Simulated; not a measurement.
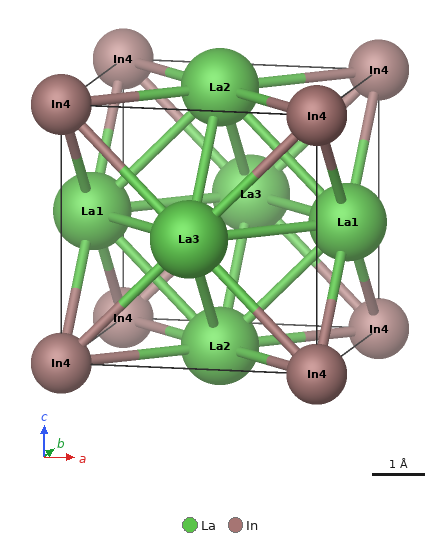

Figure 1. The structure as given in the input (ball-and-stick view of the cell of the calculation, seen slightly off an axis; atoms are numbered from 1 in the order of the input). An atom can appear more than once, as a periodic image. Near neighbours in the periodic cell (some may lie outside the picture): La has 4 In at 3.60 Å and 8 La at 3.60 Å; In has 12 La at 3.60 Å.

**La$_{3}$In: single-point calculation**

The run: single-point calculation of La$_{3}$In (4 atoms in the cell). Method and program: DFT, r2SCAN, plane waves, PAW, no spin polarisation.

The structure was built on a prototype by a generator; it need not be a known phase. Figures and captions count atoms from 1; the log counts them from 0 in places.

The input
```yaml
crystal:
  lattice:
    - [5.085402317, 0.0, 0.0]
    - [0.0, 5.085402317, 0.0]
    - [0.0, 0.0, 5.085402317]
  atoms:
    - { symbol: La, position: [0.0, 0.5, 0.5] }
    - { symbol: La, position: [0.5, 0.5, 0.0] }
    - { symbol: La, position: [0.5, 0.0, 0.5] }
    - { symbol: In, position: [0.0, 0.0, 0.0] }
basis:
  ecutwfc: 500
  ecutrho_ratio: 4
kpoints:
  mp_grid: { grid: [8, 8, 8] }
hamiltonian:
  xc: r2scan
scf:
  occupations: { method: methfessel_paxton, width: 0.3 }
output:
  forces: true
  stress: true
  write_density: true
  write_potential: true
  elf: true
  volumetric_format: npy
```

Machine: 4 threads of Arm Neoverse V2, 24 GiB of memory available, shared host.

Command:
```bash
dft run input.yaml --threads 4 --pin off --max-ram 9216MiB --backend cpu --events-out ev --progress --plain --runs-dir out
```

The program's output
```
Engine: dft, aarch64-unknown-linux-gnu
Pseudopotentials: kind: paw
Pseudopotential: La, paw, valence charge 11, recommended cutoff 500 eV (meta_gga), La.paw
Pseudopotential: In, paw, valence charge 13, recommended cutoff 500 eV (meta_gga), In.paw
Functional definition: r2SCAN
  parameter k0 = 0.174
  parameter k1 = 0.065
  parameter a1 = 4.9479
  exchange = r2scan_x(k0 = k0, k1 = k1, a1 = a1)
  correlation = r2scan_c
Crystal: 4 atoms, lattice volume = 131.515 Å³
Basis set: ecut = 500 eV, 3287 PW (Γ), exchange–correlation on 160×160×160 points (64 copies of the dense FFT grid, shifted against one another)
Bands: 28, of which v1, the nominal top of the filled ones, is band 23 counted from 1 (22 counted from 0)
Symmetry: 48 space group operations
Space group: Pm-3m (ITA 221), of the structure as read, at distance tolerance 5.1e-5 Å
k-points: 35 of 512
Non-local potential: La, projectors of the file, l = 0: 3, l = 1: 2, l = 2: 2, l = 3: 3
Non-local potential: In, projectors of the file, l = 0: 2, l = 1: 2, l = 2: 2, l = 3: 2
PAW form: soft (Blöchl's): semilocal exchange-correlation on the pseudo side does not see the compensation charge
PAW frozen core: La, regenerated for the run's functional (the file was generated under x = pbe(κ = 0.804, μ = 0.2195149727645171), c = pbe(β = 0.06672455060314922))
PAW frozen core: In, regenerated for the run's functional (the file was generated under x = pbe(κ = 0.804, μ = 0.2195149727645171), c = pbe(β = 0.06672455060314922))
PAW one-centre angular grid: La, 974 points (default); XC on 160 Gauss nodes
PAW one-centre angular grid: In, 590 points (default); XC on 289 of its mesh's 2783 points in the sphere
Initial density: superposition of atomic densities (neutral atoms: chi_scale 0, normalization atom), corrected by the library's trained network
Initial wavefunctions: pseudopotential atomic-orbital guess
Functional: x = r2scan, c = r2scan; τ floored in thin density (d = 2e-4 eV/Å³)
SCF iter   1: F=—  HF=-24407.211985 eV  |F-HF|=—  |Δ(HF+E_count)|=         —  Δρ=8.84e-3  dr2=1.44e-1  dr2_τ=1.43e-2  ethr=1.77e-3  ⟨swp⟩=5.1  Hψ=4593  notcnv=0
preconditioner: auto → Kerker (q_TF=auto, 2.290 Å⁻¹)  [metal: Δε(μ)=0.015 eV  Ē_g=12.888 eV  σ=0.300 eV  W_gap=0.04  n_scr=26 (ndim 8)  ℏωp=20.5 eV  f_vac=0.000  D(μ)=5.48/eV (n_scr^D=32)]
SCF iter   2: F=—  HF=-24407.405181 eV  |F-HF|=—  |Δ(HF+E_count)|=   1.93e-1  S|Δr|=    0.00e0  Δρ=4.87e-3  dr2=5.90e-2  dr2_τ=9.45e-4  ethr=3.13e-4  ⟨swp⟩=2.5  Hψ=2252  notcnv=0
SCF iter   3: F=—  HF=-24407.395215 eV  |F-HF|=—  |Δ(HF+E_count)|=   9.97e-3  S|Δr|=    0.00e0  Δρ=1.07e-3  dr2=2.98e-3  dr2_τ=1.58e-4  ethr=1.28e-4  ⟨swp⟩=2.9  Hψ=1864  notcnv=0
SCF iter   4: F=—  HF=-24407.396131 eV  |F-HF|=—  |Δ(HF+E_count)|=   9.16e-4  S|Δr|=    0.00e0  Δρ=5.05e-4  dr2=6.96e-4  dr2_τ=6.36e-6  ethr=6.47e-6  ⟨swp⟩=2.2  Hψ=1353  notcnv=0
SCF iter   5: F=—  HF=-24407.396324 eV  |F-HF|=—  |Δ(HF+E_count)|=   1.94e-4  S|Δr|=    0.00e0  Δρ=1.28e-4  dr2=5.85e-5  dr2_τ=3.19e-7  ethr=1.51e-6  ⟨swp⟩=2.7  Hψ=1771  notcnv=0
SCF iter   6: F=—  HF=-24407.396332 eV  |F-HF|=—  |Δ(HF+E_count)|=   7.96e-6  S|Δr|=    0.00e0  Δρ=4.13e-5  dr2=4.42e-6  dr2_τ=2.13e-8  ethr=1.27e-7  ⟨swp⟩=2.5  Hψ=1725  notcnv=0
SCF iter   7: F=—  HF=-24407.396332 eV  |F-HF|=—  |Δ(HF+E_count)|=   3.29e-7  S|Δr|=    0.00e0  Δρ=1.58e-5  dr2=6.53e-7  dr2_τ=3.96e-9  ethr=9.62e-9  ⟨swp⟩=2.0  Hψ=1172  notcnv=0
SCF iter   8: F=-24407.396333 eV  HF=-24407.396333 eV  |F-HF|=1.41e-8  |Δ(HF+E_count)|=   7.75e-8  S|Δr|=    0.00e0  Δρ=4.85e-6  dr2=6.38e-8  dr2_τ=3.03e-10  ethr=2.17e-10  ⟨swp⟩=13.7  Hψ=8863  notcnv=0
SCF 1 converged in 8 iterations: F = -24407.396333 eV  dr2 = 6.38e-8
  greatest PAW one-centre occupation: 0.979 electrons in one spin orbital (limit 2), on the In atom at site 3 (counted from 0), in its partial waves of l = 2
```

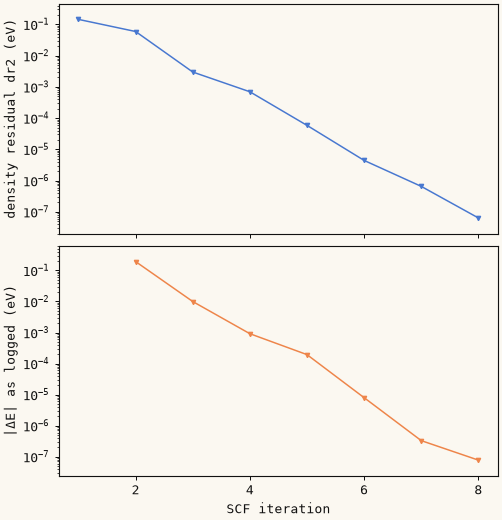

Figure 2. Convergence of the self-consistent field: density residual dr2 and size of the energy change against the SCF iteration. The residual falls at every step.

```
SCF converged after 8 iterations
Stability not checked: this state was not tested for a lower state beside it, because cold or Methfessel-Paxton smearing, or corrected tetrahedra, fill the levels in a way that the test cannot read (fill_not_monotonic; see scf.lower_state_search)
Free energy (F): -24407.396333 eV
Harris-Foulkes:  -24407.396333 eV  (|F-HF|=1.41e-8)
Internal energy: -24407.372356 eV  (E = F + TS)
E sigma→0 (E₀):  -24407.390338 eV
Entropy (-TS):   -0.023976 eV (-5.994 meV/atom)
Fermi energy:    11.421597 eV
--- Per-component energies (eV) ---
  E_band       = -151.419928
  E_kinetic    = 822.263616
  E_local      = -2115.809486  (includes V_loc(G=0)·N_el)
  E_nonlocal   = 645.118084
  E_hartree    = 775.550111
  E_xc         = -598.226971
  E_vxc        = -589.852673  (∫ρ·V_xc dr)
  E_paw        = -20494.034798  (= ΣΔE_a)
  E_vpaw       = -496.788933  (= ΣTr[D̂ρ^β])
  E_aug_tail   = 0.000008  (compensation charges beyond the density's cutoff)
  E_vtau       = 32.546083  (kinetic-family band-sum trace: ∫τ·v_τ [+ j·A + Jᵃ·Aᵃ] dr)
  E_ewald      = -3443.404004
  E_core_change = 1.171083  (= ΣΔE_core)
  E_smearing   = -0.023976  (= −TS)
  E_closure    = 0.000000  (closes the sum)
  Σ components = -24407.396333   (vs F -24407.396333, Δ=0.00e0)
--- Forces (eV/Å), atoms counted from 1 ---
  atom   1  La     0.00000000    -0.00000000    -0.00000000
  atom   2  La     0.00000000     0.00000000     0.00000000
  atom   3  La     0.00000000    -0.00000000    -0.00000000
  atom   4  In    -0.00000000     0.00000000     0.00000000
  max |Σ_I F_I| component: 2.16e-29 eV/Å
--- Stress (GPa, compression-positive) ---
       -0.241895      -0.000000       0.000000
        0.000000      -0.241895       0.000000
        0.000000       0.000000      -0.241895
  P = ⅓ Tr σ = -0.2419 GPa (-2.419 kbar)
--- Band table (eV; the first three rows and the last of 35) ---
  k-point 0: bands = ["-22.6733", "-22.3407", "-22.3407", "-6.5146", "-6.5146", "-6.5146", "-5.6369", "-5.6369", "-5.6369", "-5.2147", "-5.2147", "-5.2147", "-2.8112", "-2.8112", "-2.8112", "-2.8010", "-2.8010", "5.2862", "8.5675", "10.5360", "10.5360", "10.5360", "10.5759", "10.5759", "12.2391", "12.2391", "12.2391", "13.0716"]
  k-point 1: bands = ["-22.6623", "-22.3521", "-22.3405", "-6.4890", "-6.4890", "-6.4763", "-5.6506", "-5.6506", "-5.6463", "-5.2785", "-5.2364", "-5.2364", "-2.8111", "-2.8059", "-2.8059", "-2.7992", "-2.7968", "5.4073", "8.7221", "10.3935", "10.5742", "10.5742", "10.5760", "10.7298", "12.1743", "12.1903", "12.1903", "13.0086"]
  k-point 2: bands = ["-22.6317", "-22.3838", "-22.3399", "-6.4195", "-6.4195", "-6.3635", "-5.6931", "-5.6931", "-5.6686", "-5.4518", "-5.2868", "-5.2868", "-2.8108", "-2.7949", "-2.7934", "-2.7934", "-2.7869", "5.7371", "9.1413", "9.8392", "10.6208", "10.6208", "10.6829", "11.1609", "12.2105", "12.2105", "12.2643", "12.8379"]
  k-point 34: bands = ["-22.4490", "-22.4490", "-22.4490", "-7.0236", "-6.3880", "-6.3880", "-6.3880", "-5.2645", "-5.2645", "-5.2027", "-5.2027", "-5.2027", "-2.8094", "-2.8094", "-2.8094", "-2.7850", "-2.7850", "5.7940", "10.3246", "10.3246", "10.3246", "11.5779", "11.5779", "11.5779", "12.8074", "12.9766", "12.9766", "12.9766"]
```

File rho_z.tsv
```
# z_ang	rho[e/angstrom^3]
# format = dft-planar-average/11
# lattice	5.085402317	0.000000000	0.000000000
# lattice	0.000000000	5.085402317	0.000000000
# lattice	0.000000000	0.000000000	5.085402317
# sites	4
# site	57	0.000000000	2.542701158	2.542701158
# site	57	2.542701158	2.542701158	0.000000000
# site	57	2.542701158	0.000000000	2.542701158
# site	49	0.000000000	0.000000000	0.000000000
0.000000	7.089516e-1
0.127135	6.822399e-1
0.254270	6.108965e-1
0.381405	5.151112e-1
0.508540	4.150109e-1
0.635675	3.245233e-1
0.762810	2.511778e-1
0.889945	1.973312e-1
1.017080	1.618349e-1
1.144216	1.426024e-1
1.271351	1.385230e-1
1.398486	1.500019e-1
1.525621	1.786362e-1
1.652756	2.248675e-1
1.779891	2.842713e-1
1.907026	3.465735e-1
2.034161	4.001916e-1
2.161296	4.387580e-1
2.288431	4.627858e-1
2.415566	4.756855e-1
2.542701	4.797816e-1
2.669836	4.756855e-1
2.796971	4.627858e-1
2.924106	4.387580e-1
3.051241	4.001916e-1
3.178376	3.465735e-1
3.305512	2.842713e-1
3.432647	2.248675e-1
3.559782	1.786362e-1
3.686917	1.500019e-1
3.814052	1.385230e-1
3.941187	1.426024e-1
4.068322	1.618349e-1
4.195457	1.973312e-1
4.322592	2.511778e-1
4.449727	3.245233e-1
4.576862	4.150109e-1
4.703997	5.151112e-1
4.831132	6.108965e-1
4.958267	6.822399e-1
```

Summary

```tsv
quantity	value
outcome	converged
space group (tolerance 0.01 Å)	Pm-3m (221)
electrons treated	46
free energy	−24407.3963 eV
Fermi energy	11.422 eV
pressure	−0.24 GPa
largest force (length of the vector)	under 0.001 eV/Å
wall time	7.3 s (CPU time 28 s)
peak memory	0.78 GiB
```

Settings chosen away from the usual ones: scf.occupations.method = "methfessel_paxton", scf.occupations.width = 0.3. These settings are looser than, or depart from, a standard set-up, so the numbers are not reference values for this system.
